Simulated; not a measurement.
RbBr (2 atoms in the cell), run with an electronic-structure code.

```
crystal:
  lattice:
    - [0.0, 2.80667433, 2.80667433]
    - [2.80667433, 0.0, 2.80667433]
    - [2.80667433, 2.80667433, 0.0]
  atoms:
    - { symbol: Rb, position: [0.5, 0.5, 0.5] }
    - { symbol: Br, position: [0.0, 0.0, 0.0] }
basis:
  ecutwfc: 420
  ecutrho_ratio: 4
kpoints:
  mp_grid: { grid: [8, 8, 8] }
hamiltonian:
  xc: pbe
scf:
  occupations: { method: gaussian, width: 0.05 }
  max_iter: 60
output:
  forces: true
  stress: true
```

Command:
```bash
dft run input.yaml --threads 2 --pin off --max-ram 2662MiB --backend cpu --events-out ev --progress --plain --runs-dir out
```

Question: How does the iteration go?

Answer: The run converged; it took 6 iterations. The residual falls at every step. The input holds a fault (a lattice far too small). The SCF closed all the same, which doesn't make the results meaningful for the real system.

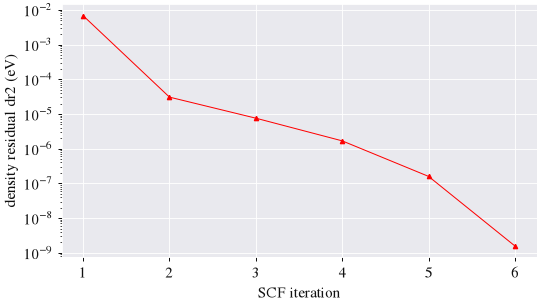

SCF iterations of a calculation: density residual dr2. The starting density is a sum of atomic densities corrected by a trained network.

The run behind this (2 atoms in its input) took 0.68 s on 2 threads of Arm Neoverse V1, with a peak memory of 0.27 GiB. The host was shared, and the program was a development build.
